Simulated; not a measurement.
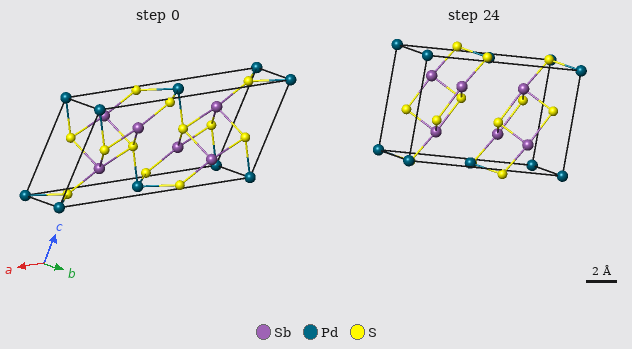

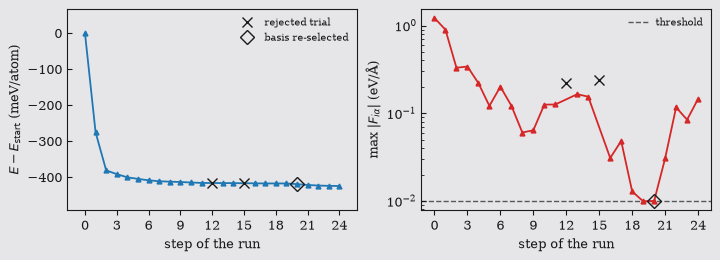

First and last geometry of a relaxation of a crystal of Sb2PdS4 (built on the Ti2NiS4-12 type type), with the history of the run. A ball-and-stick model of the conventional cell (2 times the calculation's cell), seen from a free direction. Lengths and directions refer to the drawn axes.

Method: DFT, PBEsol, plane waves, PAW.

Input file:
```yaml
crystal:
  lattice:
    - [7.64779057, -2.04543138, 0.0]
    - [7.64779057, 2.04543138, 0.0]
    - [-3.25976304, 0.0, 6.27931824]
  atoms:
    - { symbol: Sb, position: [0.25703151, 0.25703151, 0.26365772] }
    - { symbol: Sb, position: [0.7429685, 0.7429685, 0.73634228] }
    - { symbol: Pd, position: [0.0, 0.0, 0.0] }
    - { symbol: S, position: [0.12006771, 0.12006771, 0.44770412] }
    - { symbol: S, position: [0.87993229, 0.87993229, 0.55229588] }
    - { symbol: S, position: [0.37589237, 0.37589237, 0.03813736] }
    - { symbol: S, position: [0.62410763, 0.62410763, 0.96186264] }
kpoints:
  mp_grid: { grid: [6, 6, 4] }
hamiltonian:
  xc: pbesol
scf:
  occupations: { method: fermi_dirac, width: 0.03 }
relax:
  f_tol: 0.01
  cell: {}
  max_steps: 120
output:
  write_density: true
  write_potential: true
  elf: true
  volumetric_format: npy
```

Command:
```bash
dft run input.yaml --threads 4 --pin off --max-ram 4608MiB --backend cpu --events-out ev --progress --plain --runs-dir out
```

Did the run converge, and what did it change?

Answer. The run was cut off at its time limit before the relaxation converged, so the last structure is only a point on the way. The largest moves relative to the cell, 1.08 Å, are those of S4 and S5. S4 goes roughly along +c. By element the largest moves are S 1.08 Å, Sb 0.04 Å. Pd stays in place. The volume changes by −15.6 %, with a 15.296 → 12.613 Å (−17.5 %), b 4.091 → 3.654 Å (−10.7 %), c 7.075 → 7.196 Å (+1.7 %), β 117.4° → 89.5°. Among the contacts that change: Pd3–S4 2.836 → 4.620 Å, S6–S7 4.073 → 2.935 Å, Pd3–S6 2.887 → 2.343 Å, Sb1–S5 2.890 → 2.537 Å. Bonds break, among them: Pd3–S4 (2.84 → 4.62 Å), Pd3–S5 (2.84 → 4.62 Å). Bond angles that change, for instance: Sb2–S7–Pd3 130.8° → 106.2°, Sb1–S7–Pd3 132.9° → 154.2°, Sb1–S7–Pd3 73.0° → 87.5°. The space group stays C2/m (No. 12). The energy falls by 424 meV per atom in 21 accepted moves (24 points after the start). Largest force component: 1.2 eV/Å at the start, 0.15 eV/Å at the end. The pressure goes from −12.21 to −0.01 GPa. The line search rejected the trial steps at points 12, 15 of the run. At 1 point the geometry stayed and the basis and grid were re-selected for the new cell (energy shift of 1.9 meV per atom at most each time).

Timing: the PBEsol relaxation behind this (7 atoms in its input) was stopped at its time limit after 5.7 min of wall time on 4 threads of AMD EPYC (Zen 3), with a peak memory of 0.83 GiB. The host was shared with other jobs. The program was a development build.
